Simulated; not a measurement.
WH7Br: geometry relaxation

The run: geometry relaxation of WH7Br. Method and program: RKS r2SCAN/def2-SVP.

The input holds or restrains some coordinates. It belongs to a series of runs on one base structure; here: pulled along the bonds that form and break, towards end B.

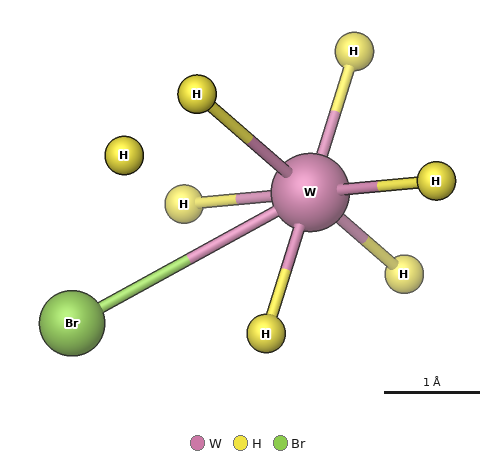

Fig. 1: The input geometry (ball-and-stick view, seen at a tilt). Sticks mark near contacts.

### Input
```yaml
crystal:
  periodic: [false, false, false]
  atoms:
    - { symbol: W, position_ang: [0.0, 0.0, 0.0] }
    - { symbol: H, position_ang: [0.0, 0.0, 2.07] }
    - { symbol: H, position_ang: [1.72, 0.0, 0.0] }
    - { symbol: H, position_ang: [0.0, 1.72, 0.0] }
    - { symbol: H, position_ang: [-1.72, 0.0, 0.0] }
    - { symbol: H, position_ang: [0.0, -1.72, 0.0] }
    - { symbol: H, position_ang: [0.0, 0.0, -1.72] }
    - { symbol: Br, position_ang: [1.8861, 1.9648, 0.905] }
    - { symbol: H, position_ang: [0.6964, 0.7254, 2.129] }
basis:
  gaussian: { orbitals: def2-SVP }
hamiltonian:
  xc: r2scan
relax:
  f_tol: 0.15
  max_steps: 25
  restrain:
    - { distance: [0, 7], at: 2.57, k: 30.0 }
    - { distance: [8, 1], at: 0.66, k: 30.0 }
    - { distance: [0, 1], at: 2.92, k: 30.0 }
    - { distance: [8, 7], at: 2.75, k: 30.0 }
```

Launched with:
```bash
dft run input.yaml --threads 2 --pin off --max-ram 3072MiB --backend cpu --events-out ev --progress --plain --runs-dir out
```

### Log
```
The last accepted step is kept in [file] (removed where the run ends without a failure and the disk answers)
Engine: dft, x86_64-unknown-linux-gnu
Functional definition: r2SCAN
  parameter k0 = 0.174
  parameter k1 = 0.065
  parameter a1 = 4.9479
  exchange = r2scan_x(k0 = k0, k1 = k1, a1 = a1)
  correlation = r2scan_c
1058 factors; their error is unknown
mean field evaluation 1: about -71963.4052 eV, gradient 4.1e1 eV
mean field evaluation 2: about -71937.1073 eV, gradient 9.0e1 eV
mean field evaluation 4: about -71963.8475 eV, gradient 4.0e1 eV
mean field evaluation 8: about -71969.2353 eV, gradient 1.5e0 eV
mean field evaluation 16: about -71969.1436 eV, gradient 3.2e-2 eV
mean field evaluation 32: about -71961.2221 eV, gradient 4.5e1 eV
mean field evaluation 64: about -71967.8391 eV, gradient 6.6e0 eV
mean field -71969.14358191 eV, -2644.8172441976 hartree, gradient 1.5e-5 eV, S^2 0.000000; 10 other end points of the search recorded, 0 dependent functions left out
the calculation of the forces begins
reference -71969.14359968 eV, -2644.8172448505 hartree; 28, 28 occupied and 71, 71 virtual orbitals, 1058 factors
relax step   1: F+E_penalty+E_count = -71969.14358191 eV  Δ(F+E_penalty+E_count) = +0.000e0 eV  max|allowed force component| = 3.750e0 eV/Å  E_restraint = 20.15173325 eV  max|allowed force component, restraints' pulls added| = 2.694e1 eV/Å  Δτ_max = 0.0000 Å  (248 SCF iters, accepted)
  distance W 0 - Br 7 = 2.8700 Å
  distance H 8 - H 1 = 1.0073 Å
  distance W 0 - H 1 = 2.0700 Å
  distance H 8 - Br 7 = 2.1094 Å
these checks for a lower state are left out or cut short: starts, cluster_reference, orbital_swaps, neighbouring_geometries, increment
1058 factors; their error is unknown
mean field evaluation 96: about -71970.4727 eV, gradient 2.5e-5 eV
mean field -71970.47271701 eV, -2644.8660890116 hartree, gradient 2.5e-5 eV, S^2 0.000000; 0 other end points of the search recorded, 0 dependent functions left out
the calculation of the forces begins
reference -71970.47273488 eV, -2644.8660896682 hartree; 28, 28 occupied and 71, 71 virtual orbitals, 1058 factors
relax step   2: F+E_penalty+E_count = -71970.47271701 eV  Δ(F+E_penalty+E_count) = -1.329e0 eV  max|allowed force component| = 3.206e0 eV/Å  E_restraint = 8.09654733 eV  max|allowed force component, restraints' pulls added| = 1.775e1 eV/Å  Δτ_max = 0.1948 Å  (64 SCF iters, accepted)
  distance W 0 - Br 7 = 2.7976 Å
  distance H 8 - H 1 = 0.7977 Å
  distance W 0 - H 1 = 2.3610 Å
  distance H 8 - Br 7 = 2.3544 Å
these checks for a lower state are left out or cut short: starts, cluster_reference, orbital_swaps, neighbouring_geometries, increment
1058 factors; their error is unknown
mean field -71971.60707883 eV, -2644.9077760396 hartree, gradient 2.6e-5 eV, S^2 0.000000; 0 other end points of the search recorded, 0 dependent functions left out
the calculation of the forces begins
reference -71971.60709617 eV, -2644.9077766769 hartree; 28, 28 occupied and 71, 71 virtual orbitals, 1058 factors
relax step   3: F+E_penalty+E_count = -71971.60707883 eV  Δ(F+E_penalty+E_count) = -1.134e0 eV  max|allowed force component| = 4.576e0 eV/Å  E_restraint = 2.40295410 eV  max|allowed force component, restraints' pulls added| = 8.663e0 eV/Å  Δτ_max = 0.1949 Å  (44 SCF iters, accepted)
  distance W 0 - Br 7 = 2.7380 Å
  distance H 8 - H 1 = 0.7044 Å
  distance W 0 - H 1 = 2.6339 Å
  distance H 8 - Br 7 = 2.5306 Å
these checks for a lower state are left out or cut short: starts, cluster_reference, orbital_swaps, neighbouring_geometries, increment
1058 factors; their error is unknown
mean field -71972.77353731 eV, -2644.9506425982 hartree, gradient 2.2e-5 eV, S^2 0.000000; 0 other end points of the search recorded, 0 dependent functions left out
the calculation of the forces begins
reference -71972.77355410 eV, -2644.9506432152 hartree; 28, 28 occupied and 71, 71 virtual orbitals, 1058 factors
relax step   4: F+E_penalty+E_count = -71972.77353731 eV  Δ(F+E_penalty+E_count) = -1.166e0 eV  max|allowed force component| = 6.409e0 eV/Å  E_restraint = 0.12768921 eV  max|allowed force component, restraints' pulls added| = 6.409e0 eV/Å  Δτ_max = 0.1947 Å  (38 SCF iters, accepted)
  distance W 0 - Br 7 = 2.6299 Å
  distance H 8 - H 1 = 0.6629 Å
  distance W 0 - H 1 = 2.8647 Å
  distance H 8 - Br 7 = 2.7070 Å
these checks for a lower state are left out or cut short: starts, cluster_reference, orbital_swaps, neighbouring_geometries, increment
1058 factors; their error is unknown
mean field -71974.25337320 eV, -2645.0050255641 hartree, gradient 1.5e-5 eV, S^2 0.000000; 0 other end points of the search recorded, 0 dependent functions left out
the calculation of the forces begins
reference -71974.25338896 eV, -2645.0050261433 hartree; 28, 28 occupied and 71, 71 virtual orbitals, 1058 factors
relax step   5: F+E_penalty+E_count = -71974.25337320 eV  Δ(F+E_penalty+E_count) = -1.480e0 eV  max|allowed force component| = 6.323e0 eV/Å  E_restraint = 0.01206945 eV  max|allowed force component, restraints' pulls added| = 5.983e0 eV/Å  Δτ_max = 0.1956 Å  (38 SCF iters, accepted)
  distance W 0 - Br 7 = 2.5625 Å
  distance H 8 - H 1 = 0.6841 Å
  distance W 0 - H 1 = 2.9112 Å
  distance H 8 - Br 7 = 2.7595 Å
these checks for a lower state are left out or cut short: starts, cluster_reference, orbital_swaps, neighbouring_geometries, increment
1058 factors; their error is unknown
mean field evaluation 128: about -71975.3945 eV, gradient 1.0e-3 eV
mean field -71975.39447772 eV, -2645.0469603817 hartree, gradient 8.0e-6 eV, S^2 0.000000; 0 other end points of the search recorded, 0 dependent functions left out
the calculation of the forces begins
reference -71975.39449277 eV, -2645.0469609345 hartree; 28, 28 occupied and 71, 71 virtual orbitals, 1058 factors
relax step   6: F+E_penalty+E_count = -71975.39447772 eV  Δ(F+E_penalty+E_count) = -1.141e0 eV  max|allowed force component| = 2.679e0 eV/Å  E_restraint = 0.09037781 eV  max|allowed force component, restraints' pulls added| = 2.419e0 eV/Å  Δτ_max = 0.1950 Å  (37 SCF iters, accepted)
  distance W 0 - Br 7 = 2.5466 Å
  distance H 8 - H 1 = 0.7322 Å
  distance W 0 - H 1 = 2.9184 Å
  distance H 8 - Br 7 = 2.7664 Å
these checks for a lower state are left out or cut short: starts, cluster_reference, orbital_swaps, neighbouring_geometries, increment
1058 factors; their error is unknown
mean field -71975.60389547 eV, -2645.0546563420 hartree, gradient 2.4e-5 eV, S^2 0.000000; 0 other end points of the search recorded, 0 dependent functions left out
the calculation of the forces begins
reference -71975.60391072 eV, -2645.0546569023 hartree; 28, 28 occupied and 71, 71 virtual orbitals, 1058 factors
relax step   7: F+E_penalty+E_count = -71975.60389547 eV  Δ(F+E_penalty+E_count) = -2.094e-1 eV  max|allowed force component| = 1.443e0 eV/Å  E_restraint = 0.07451186 eV  max|allowed force component, restraints' pulls added| = 1.251e0 eV/Å  Δτ_max = 0.1949 Å  (36 SCF iters, accepted)
  distance W 0 - Br 7 = 2.5495 Å
  distance H 8 - H 1 = 0.7219 Å
  distance W 0 - H 1 = 2.9195 Å
  distance H 8 - Br 7 = 2.7767 Å
these checks for a lower state are left out or cut short: starts, cluster_reference, orbital_swaps, neighbouring_geometries, increment
1058 factors; their error is unknown
mean field -71975.63630610 eV, -2645.0558474105 hartree, gradient 2.4e-5 eV, S^2 0.000000; 0 other end points of the search recorded, 0 dependent functions left out
the calculation of the forces begins
reference -71975.63632125 eV, -2645.0558479672 hartree; 28, 28 occupied and 71, 71 virtual orbitals, 1058 factors
relax step   8: F+E_penalty+E_count = -71975.63630610 eV  Δ(F+E_penalty+E_count) = -3.241e-2 eV  max|allowed force component| = 1.150e0 eV/Å  E_restraint = 0.06838772 eV  max|allowed force component, restraints' pulls added| = 2.365e-1 eV/Å  Δτ_max = 0.0756 Å  (39 SCF iters, accepted)
  distance W 0 - Br 7 = 2.5443 Å
  distance H 8 - H 1 = 0.7213 Å
  distance W 0 - H 1 = 2.9139 Å
  distance H 8 - Br 7 = 2.7605 Å
these checks for a lower state are left out or cut short: starts, cluster_reference, orbital_swaps, neighbouring_geometries, increment
1058 factors; their error is unknown
mean field -71975.63937035 eV, -2645.0559600196 hartree, gradient 8.4e-6 eV, S^2 0.000000; 0 other end points of the search recorded, 0 dependent functions left out
the calculation of the forces begins
reference -71975.63938551 eV, -2645.0559605770 hartree; 28, 28 occupied and 71, 71 virtual orbitals, 1058 factors
relax step   9: F+E_penalty+E_count = -71975.63937035 eV  Δ(F+E_penalty+E_count) = -3.064e-3 eV  max|allowed force component| = 1.153e0 eV/Å  E_restraint = 0.06801591 eV  max|allowed force component, restraints' pulls added| = 1.002e-1 eV/Å  Δτ_max = 0.0443 Å  (33 SCF iters, accepted)
  distance W 0 - Br 7 = 2.5443 Å
  distance H 8 - H 1 = 0.7213 Å
  distance W 0 - H 1 = 2.9144 Å
  distance H 8 - Br 7 = 2.7589 Å
1058 factors; their error is unknown
mean field evaluation 160: about -71975.7200 eV, gradient 7.8e-1 eV
```

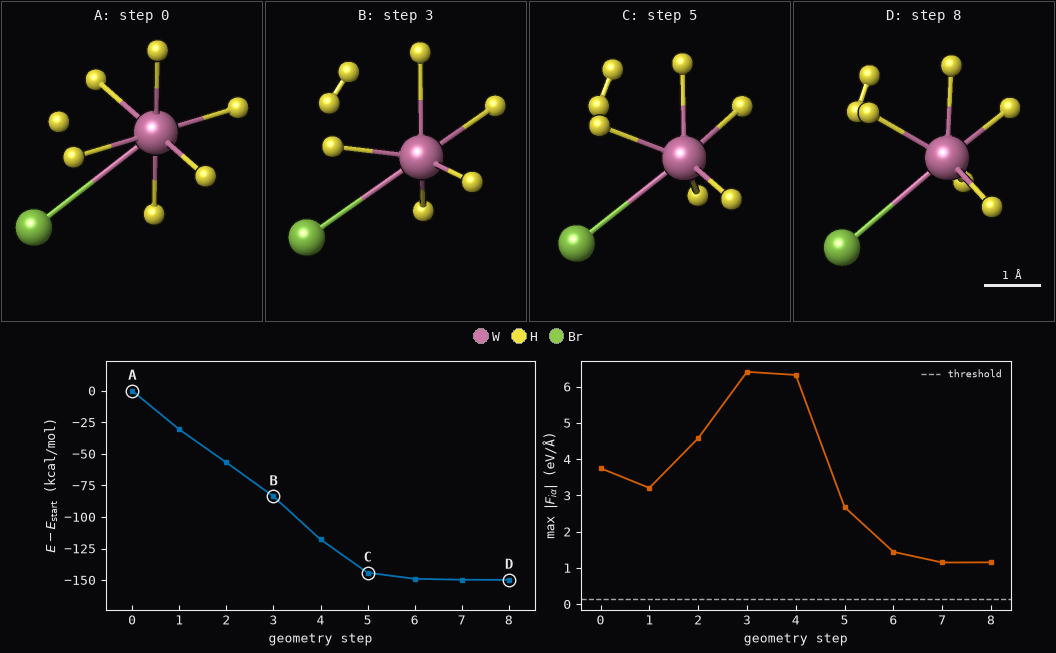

Fig. 2: Frames of the restrained relaxation (ball-and-stick view, seen at a tilt) above the curves, on which the letters mark them (the first geometry is step 0 here and step 1 in the log).

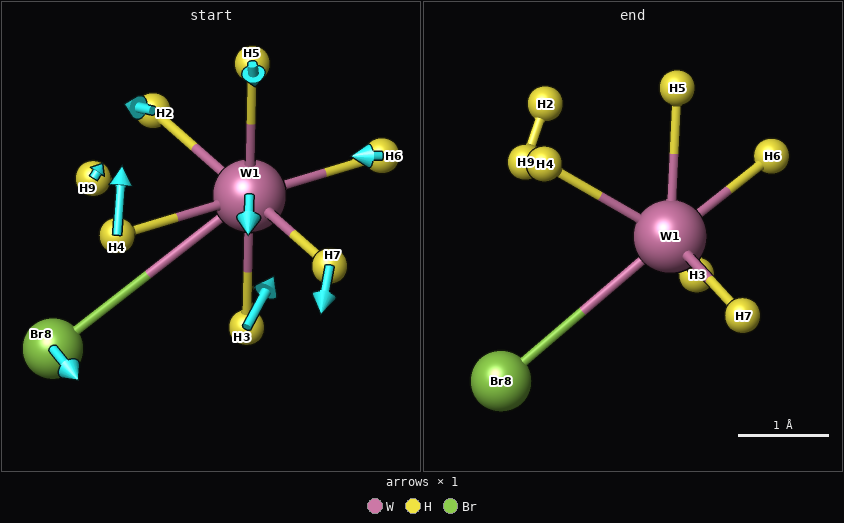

Fig. 3: Before (left) and after (right) the restrained relaxation, at one scale (ball-and-stick view, seen at a tilt). The teal arrows give the displacements, at true length. After 8 geometry steps the energy has fallen by 149.8 kcal/mol. Largest force component: 3.8 eV/Å at the start, 1.2 eV/Å at the end. The atom that moves furthest after the best rigid fit is H4 (0.80 Å). By element the largest moves are H 0.80 Å, Br 0.63 Å, W 0.53 Å. Distances before and after: W1–H2 2.070 → 2.914 Å, W1–Br8 2.870 → 2.544 Å, H2–H9 1.007 → 0.721 Å, W1–H3 1.720 → 1.664 Å. New bonds form: H2–H9 (1.01 → 0.72 Å). Bonds break: W1–H2 (2.07 → 2.91 Å). Among the angles that change: H3–W1–H5 180.0° → 115.9°, H3–W1–H4 90.0° → 120.6°, H3–W1–H6 90.0° → 61.3°. (Atoms are counted from 1 in the order of the input.)

```
mean field -71975.63937035 eV, -2645.0559600196 hartree, gradient 1.3e-5 eV, S^2 0.000000; 1 other end points of the search recorded, 0 dependent functions left out
the calculation of the forces begins
reference -71975.63938551 eV, -2645.0559605770 hartree; 28, 28 occupied and 71, 71 virtual orbitals, 1058 factors
Total energy: -71975.63938551 eV, -2645.0559605770 hartree
Atom 0 at     0.241640     0.250888    -0.396141 Å, force     0.568111     0.623336     0.379555 eV/Å
Atom 1 at     0.116104     0.120940     2.512610 Å, force    -1.113361    -1.153408     0.722593 eV/Å
Atom 2 at     1.430078    -0.600853     0.397854 Å, force     0.019640    -0.001342    -0.016369 eV/Å
Atom 3 at    -0.631232     1.425941     0.395743 Å, force     0.010895     0.018480    -0.021535 eV/Å
Atom 4 at    -1.344961    -0.085232     0.071175 Å, force    -0.029536    -0.057536     0.003782 eV/Å
Atom 5 at    -0.075768    -1.339182     0.070371 Å, force    -0.044680    -0.043104     0.013549 eV/Å
Atom 6 at     0.328838     0.338007    -2.104671 Å, force    -0.008622    -0.009771    -0.016366 eV/Å
Atom 7 at     1.962298     2.002791     0.269950 Å, force    -0.399892    -0.413171    -0.359984 eV/Å
Atom 8 at     0.555503     0.576900     2.167108 Å, force     0.997444     1.036516    -0.705225 eV/Å
Dipole moment:    -0.203191    -0.205710    -0.109091 e Å
```

### Trajectory as extended XYZ (Å, eV, eV/Å), 9 frames, from step=1 to step=9
```
9
Properties=species:S:1:pos:R:3:forces:R:3 step=1 energy=-71969.14358
W     0.0000    0.0000    0.0000    3.3135   3.4537   3.7505
H     0.0000    0.0000    2.0700    1.5639   1.6321   0.8304
H     1.7200    0.0000    0.0000    1.5854  -2.1111  -1.1985
H     0.0000    1.7200    0.0000   -1.9161   1.6439  -1.5771
H    -1.7200    0.0000    0.0000   -1.2170  -0.8484  -0.4553
H     0.0000   -1.7200    0.0000   -0.7538  -1.1064  -0.8999
H     0.0000    0.0000   -1.7200    0.0928   0.0347   0.1757
Br    1.8861    1.9648    0.9050   -0.6487  -0.5782  -0.0808
H     0.6964    0.7254    2.1290   -2.0201  -2.1204  -0.5449
9
Properties=species:S:1:pos:R:3:forces:R:3 step=2 energy=-71970.47272
W     0.0705    0.0735   -0.1023    2.8850   2.7016  -3.2064
H     0.0347    0.0362    2.2582    0.1375   0.1465   0.0310
H     1.7417   -0.0220   -0.0140    1.2767  -2.5000   1.4346
H    -0.0199    1.7425   -0.0181   -2.5788   1.4120   1.2780
H    -1.7262   -0.0084   -0.0057    0.2001  -0.9378   1.4401
H    -0.0075   -1.7248   -0.0105   -0.9737   0.2038   1.2954
H     0.0015    0.0009   -1.7268    0.0009  -0.0016  -1.5407
Br    1.9020    1.9824    0.8077   -0.2883  -0.3274  -0.7221
H     0.5856    0.6098    2.1955   -0.6595  -0.6970  -0.0098
9
Properties=species:S:1:pos:R:3:forces:R:3 step=3 energy=-71971.60708
W     0.1440    0.1456   -0.2678    1.1676   1.1060   0.5170
H     0.0383    0.0399    2.3619   -1.9391  -2.0172   0.2802
H     1.7571   -0.0541    0.0191    0.6150  -2.2294   1.5430
H    -0.0547    1.7595    0.0144   -2.3403   0.6494   1.5102
H    -1.7142   -0.0199    0.0229    1.5436  -0.3706   0.9937
H    -0.0202   -1.7137    0.0183   -0.3897   1.5459   0.9689
H     0.0004    0.0001   -1.7678   -0.2209  -0.2293  -4.5761
Br    1.9102    1.9899    0.7198   -0.0725  -0.1557  -0.8565
H     0.5215    0.5429    2.2630    1.6362   1.7009  -0.3803
9
Properties=species:S:1:pos:R:3:forces:R:3 step=4 energy=-71972.77354
W     0.2228    0.2242   -0.4276    0.0419   0.1477   6.2559
H     0.0183    0.0199    2.4225   -3.3712  -3.4977   0.7647
H     1.7611   -0.1773    0.1132   -0.5682  -1.3701   0.5407
H    -0.1789    1.7654    0.1109   -1.4682  -0.6210   0.5178
H    -1.6278   -0.0231    0.0819    2.2186   0.1401  -0.0033
H    -0.0230   -1.6269    0.0802    0.1509   2.2132  -0.0048
H     0.0328    0.0337   -1.8676   -0.4029  -0.4169  -6.4086
Br    1.9061    1.9846    0.5642    0.1628   0.0489  -0.8293
H     0.4712    0.4898    2.3062    3.2362   3.3558  -0.8331
9
Properties=species:S:1:pos:R:3:forces:R:3 step=5 energy=-71974.25337
W     0.2498    0.2542   -0.4571   -0.5594  -0.4859   6.3230
H     0.0005   -0.0008    2.4322   -2.3669  -2.4712   0.9849
H     1.7051   -0.3475    0.1919   -0.8998  -0.4902   0.0397
H    -0.3394    1.7164    0.1849   -0.6499  -0.9617   0.0484
H    -1.4726   -0.0546    0.1697    1.7872   0.3325  -0.4568
H    -0.0514   -1.4724    0.1592    0.3222   1.7777  -0.4145
H     0.1332    0.1339   -1.9579   -0.0835  -0.0993  -4.8190
Br    1.9067    1.9915    0.4391    0.1552   0.0037  -0.7026
H     0.4508    0.4694    2.2220    2.2950   2.3945  -1.0031
9
Properties=species:S:1:pos:R:3:forces:R:3 step=6 energy=-71975.39448
W     0.2339    0.2430   -0.4285    0.5442   0.5313   2.6787
H     0.0084    0.0018    2.4712   -0.7894  -0.8357   0.4181
H     1.6125   -0.4863    0.2613   -0.7751   0.0059  -0.0165
H    -0.4945    1.6213    0.2550   -0.0932  -0.7974  -0.0004
H    -1.3323   -0.0555    0.1939    0.3524   0.0817  -0.1530
H    -0.0513   -1.3293    0.1881    0.0776   0.3677  -0.1291
H     0.2282    0.2292   -2.0453    0.0148   0.0193  -1.8555
Br    1.9206    1.9873    0.3448   -0.0654  -0.1542  -0.5240
H     0.4569    0.4788    2.1435    0.7341   0.7814  -0.4182
9
Properties=species:S:1:pos:R:3:forces:R:3 step=7 energy=-71975.60389
W     0.2427    0.2534   -0.4349    0.7152   0.7011   1.4434
H     0.0540    0.0504    2.4714   -1.0747  -1.1353   0.6532
H     1.4804   -0.5421    0.3627   -0.1415  -0.0064  -0.1919
H    -0.5744    1.4776    0.3598   -0.0036  -0.1222  -0.1884
H    -1.3026   -0.0481    0.1501   -0.1275  -0.0720  -0.0856
H    -0.0406   -1.2945    0.1551   -0.0577  -0.1172  -0.0922
H     0.2731    0.2799   -2.1251    0.0141   0.0186  -0.4277
Br    1.9543    1.9944    0.2996   -0.3197  -0.3252  -0.4770
H     0.4958    0.5191    2.1453    0.9953   1.0585  -0.6337
9
Properties=species:S:1:pos:R:3:forces:R:3 step=8 energy=-71975.63631
W     0.2491    0.2608   -0.4053    0.4204   0.3895   0.6267
H     0.0996    0.1032    2.5005   -1.0974  -1.1498   0.7355
H     1.4427   -0.5933    0.3801    0.0137   0.0321  -0.0183
H    -0.6212    1.4417    0.3810    0.0217   0.0145  -0.0187
H    -1.3240   -0.0958    0.1039    0.0049   0.0424  -0.0741
H    -0.0805   -1.3174    0.1087    0.0345   0.0175  -0.0848
H     0.3163    0.3277   -2.1145   -0.0051  -0.0013  -0.0517
Br    1.9679    2.0054    0.2841   -0.3897  -0.3932  -0.3951
H     0.5326    0.5578    2.1455    0.9970   1.0483  -0.7194
9
Properties=species:S:1:pos:R:3:forces:R:3 step=9 energy=-71975.63937
W     0.2416    0.2509   -0.3961    0.5681   0.6233   0.3796
H     0.1161    0.1209    2.5126   -1.1134  -1.1534   0.7226
H     1.4301   -0.6009    0.3979    0.0196  -0.0013  -0.0164
H    -0.6312    1.4259    0.3957    0.0109   0.0185  -0.0215
H    -1.3450   -0.0852    0.0712   -0.0295  -0.0575   0.0038
H    -0.0758   -1.3392    0.0704   -0.0447  -0.0431   0.0135
H     0.3288    0.3380   -2.1047   -0.0086  -0.0098  -0.0164
Br    1.9623    2.0028    0.2700   -0.3999  -0.4132  -0.3600
H     0.5555    0.5769    2.1671    0.9974   1.0365  -0.7052
```

### Key numbers

```tsv
quantity	value
outcome	converged under the restraints of the input
total energy	−71975.6394 eV
mean-field energy	−71975.6394 eV
largest force (length of the vector) at the end, held atoms and coordinates included	1.758 eV/Å
hardware	2 threads of Intel Xeon (Sapphire Rapids), 32 GiB of memory available, shared host
wall time	31 s (CPU time 58 s)
peak memory	0.19 GiB
```
